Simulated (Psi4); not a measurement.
# C4H2N2 (fumaronitrile): TPSSh/6-31G(d) (spherical functions)

Aim: the energy change on altering one bond length of C4H2N2 (fumaronitrile) at TPSSh/6-31G* (spherical functions), from 2 runs. 

Program for the calculation: Psi4 1.11.

**1. The structure to begin with**

The species is C4H2N2 (8 atoms), meant as a singlet with charge 0. As SMILES, `N#C/C=C/C#N`. The coordinates come from a PBE0-D4/def2-TZVP relaxation.

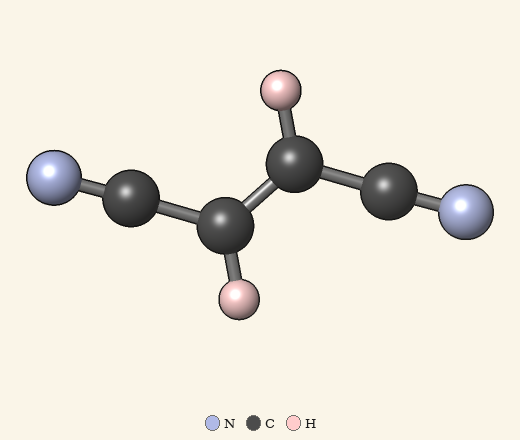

Viewed from a chosen angle; nitrogen light blue, carbon dark grey, hydrogen pink.

**2. The energy at TPSSh/6-31G(d) (spherical functions)**

Contents of run.py:

```python
import psi4

psi4.set_memory('2200 MB')
psi4.set_num_threads(1)
psi4.core.set_output_file('run.log', False)

geom = psi4.geometry("""
N      1.244320    -2.464580     1.128590
C      0.953880    -1.434180     0.703710
C      0.623540    -0.156980     0.183070
C     -0.623580     0.156950    -0.183090
C     -0.953900     1.434180    -0.703690
N     -1.244220     2.464600    -1.128590
H      1.432450     0.559890     0.094000
H     -1.432500    -0.559890    -0.093990
symmetry c1
no_reorient
no_com
""")

psi4.set_options({
    'basis': '6-31G*',
    'reference': 'rks',
    'puream': True,
    'e_convergence': 1e-09,
    'd_convergence': 1e-08,
    'scf_type': 'pk',
    'dft_radial_points': 99,
    'dft_spherical_points': 590,
})

E, wfn = psi4.energy("TPSSH", molecule=geom, return_wfn=True)
psi4.oeprop(wfn, "MAYER_INDICES", "LOWDIN_CHARGES", "WIBERG_LOWDIN_INDICES", title="TPSSH")
print('E =', round(E, 9))
```

Run with:

```
python run.py
```

run.log, shortened:

```text
[...]
  Running in c1 symmetry.
[...]
  Nuclear repulsion =  163.069810007038711
[...]
  Multiplicity = 1
[...]
  Nalpha       = 20
  Nbeta        = 20
[...]
    Number of basis functions: 88
[...]
   @RKS iter   1:  -262.81320818309041   -5.26045e-01   8.16367e-03 DIIS/ADIIS
[...]
   @RKS iter  13:  -263.07621828176934   -9.09495e-13   3.48541e-10 DIIS
[...]
    Orbital Energies [Eh]
    ---------------------
    Doubly Occupied:
       1A    -14.295635     2A    -14.295631     3A    -10.214626
       4A    -10.213938     5A    -10.187142     6A    -10.187122
       7A     -0.917663     8A     -0.911375     9A     -0.842307
      10A     -0.707941    11A     -0.567320    12A     -0.540589
      13A     -0.459926    14A     -0.408539    15A     -0.369456
      16A     -0.367636    17A     -0.363425    18A     -0.349738
      19A     -0.343255    20A     -0.294212
[...]
  @RKS Final Energy:  -263.07621828176934
   => Energetics <=
    Nuclear Repulsion Energy =            163.0698100070387113
    One-Electron Energy =                -676.1695965504327432
    Two-Electron Energy =                 282.7352265557552187
    DFT Exchange-Correlation Energy =     -32.7116582941305651
    Empirical Dispersion Energy =           0.0000000000000000
    VV10 Nonlocal Energy =                  0.0000000000000000
    Total Energy =                       -263.0762182817693429
[...]
 Multipole Moments:
 ------------------------------------------------------------------------------------
     Multipole            Electronic (a.u.)      Nuclear  (a.u.)        Total (a.u.)
 ------------------------------------------------------------------------------------
 L = 1.  Multiply by 2.5417464519 to convert [e a0] to [Debye]
 Dipole X            :         -0.0006200            0.0005480           -0.0000720
 Dipole Y            :          0.0000572           -0.0000756           -0.0000184
 Dipole Z            :         -0.0000045            0.0000189            0.0000144
 Magnitude           :                                                    0.0000757
[...]
```

Standard output:

```text
E = -263.076218282
```

It took 68 s on 1 thread of Intel Xeon Platinum 8259CL at 2.50GHz (Skylake/Cascade Lake), shared host; peak memory 1.4 GiB.

**3. The distorted shape, same level**

Contents of job.json:

```json
{
  "schema_name": "qcschema_input",
  "schema_version": 1,
  "molecule": {
    "schema_name": "qcschema_molecule",
    "schema_version": 2,
    "symbols": ["N", "C", "C", "C", "C", "N", "H", "H"],
    "geometry": [2.43369702, -4.94938925, 2.25313747, 1.88484496, -3.00221545, 1.45023063, 1.26059283, -0.58865725, 0.46636362, -1.09612241, 0.00458448, -0.2255785, -1.72033674, 2.41819937, -1.20936992, -2.35123504, 4.65741901, -2.13272601, 2.78921119, 0.76603072, 0.29804571, -2.62475967, -1.3500468, -0.0572039],
    "molecular_charge": 0,
    "molecular_multiplicity": 1,
    "fix_symmetry": "c1",
    "fix_com": true,
    "fix_orientation": true
  },
  "driver": "energy",
  "model": {
    "method": "tpssh",
    "basis": "6-31G*"
  },
  "keywords": {
    "reference": "rks",
    "puream": true,
    "e_convergence": 1e-09,
    "d_convergence": 1e-08,
    "scf_type": "pk",
    "dft_radial_points": 99,
    "dft_spherical_points": 590,
    "scf_properties": ["LOWDIN_CHARGES", "MAYER_INDICES", "MULLIKEN_CHARGES"]
  }
}
```

Run with:

```
psi4 --qcschema job.json -n 1 --memory 2200MB
```

stdout, shortened:

```text
[...]
  Running in c1 symmetry.
[...]
  Nuclear repulsion =  159.347393205736580
[...]
  Multiplicity = 1
[...]
  Nalpha       = 20
  Nbeta        = 20
[...]
    Number of basis functions: 88
[...]
   @RKS iter   1:  -262.80801204260297   -7.38762e-01   7.63019e-03 ADIIS/DIIS
[...]
   @RKS iter  13:  -263.03887412698492   -8.75389e-12   5.88316e-09 DIIS
[...]
  @RKS Final Energy:  -263.03887412698492
   => Energetics <=
    Nuclear Repulsion Energy =            159.3473932057365801
    One-Electron Energy =                -668.7432450615330026
    Two-Electron Energy =                 278.9271440179140882
    DFT Exchange-Correlation Energy =     -32.5701662891025947
    Empirical Dispersion Energy =           0.0000000000000000
    VV10 Nonlocal Energy =                  0.0000000000000000
    Total Energy =                       -263.0388741269849220
[...]
 Multipole Moments:
 ------------------------------------------------------------------------------------
     Multipole            Electronic (a.u.)      Nuclear  (a.u.)        Total (a.u.)
 ------------------------------------------------------------------------------------
 L = 1.  Multiply by 2.5417464519 to convert [e a0] to [Debye]
 Dipole X            :         -2.6879297            2.7155572            0.0276276
 Dipole Y            :          9.5892595           -9.6363409           -0.0470814
 Dipole Z            :         -3.9512283            3.9735970            0.0223687
 Magnitude           :                                                    0.0589940
[...]
  Mulliken Charges: (a.u.)
   Center  Symbol    Alpha    Beta     Spin     Total
       1     N     3.67131  3.67131  0.00000 -0.34261
       2     C     2.88031  2.88031  0.00000  0.23937
       3     C     3.06401  3.06401  0.00000 -0.12802
       4     C     3.07118  3.07118  0.00000 -0.14237
       5     C     2.87722  2.87722  0.00000  0.24556
       6     N     3.67990  3.67990  0.00000 -0.35981
       7     H     0.37839  0.37839  0.00000  0.24322
       8     H     0.37767  0.37767  0.00000  0.24465
   Total alpha = 20.00000, Total beta = 20.00000, Total charge =  0.00000
[...]
```

The result, in JSON:

```text
{
 "driver": "energy",
 "model": {
  "method": "tpssh",
  "basis": "6-31G*"
 },
 "success": true,
 "return_result": -263.0388741269849,
 "properties": {
  "calcinfo_nbasis": 88,
  "calcinfo_nmo": 88,
  "calcinfo_nalpha": 20,
  "calcinfo_nbeta": 20,
  "calcinfo_natom": 8,
  "nuclear_repulsion_energy": 159.34739320573658,
  "return_energy": -263.0388741269849,
  "scf_one_electron_energy": -668.743245061533,
  "scf_two_electron_energy": 278.9271440179141,
  "scf_xc_energy": -32.570166289102595,
  "scf_dipole_moment": [0.027627551100491754, -0.04708140446297726, 0.022368668708065087],
  "scf_total_energy": -263.0388741269849,
  "scf_iterations": 13
 }
}
```

Wall time 66 s (1 thread of Intel Xeon Platinum 8259CL at 2.50GHz (Skylake/Cascade Lake), shared host); peak memory 1.4 GiB.

**4. Summary of results**

At TPSSh/6-31G* (spherical functions):

```
                                                         quantity          value
                                        first shape: total energy  -263.07622 Eh
                                       first shape: dipole moment         0.00 D
                                         first shape: HOMO energy       -8.01 eV
                                         first shape: LUMO energy       -3.26 eV
                                       first shape: HOMO–LUMO gap        4.74 eV
                                    distorted shape: total energy  -263.03887 Eh
                                   distorted shape: dipole moment         0.15 D
                                     distorted shape: HOMO energy       -7.74 eV
                                     distorted shape: LUMO energy       -3.61 eV
                                   distorted shape: HOMO–LUMO gap        4.12 eV
energy change with the C5–N6 bond stretched from 1.152 to 1.325 Å       1.016 eV
```

**Reading.** With the C5–N6 bond stretched from 1.152 to 1.325 Å the energy rises by 1.02 eV (23 kcal/mol). The first shape isn't relaxed at this level, so the change isn't measured from a minimum.
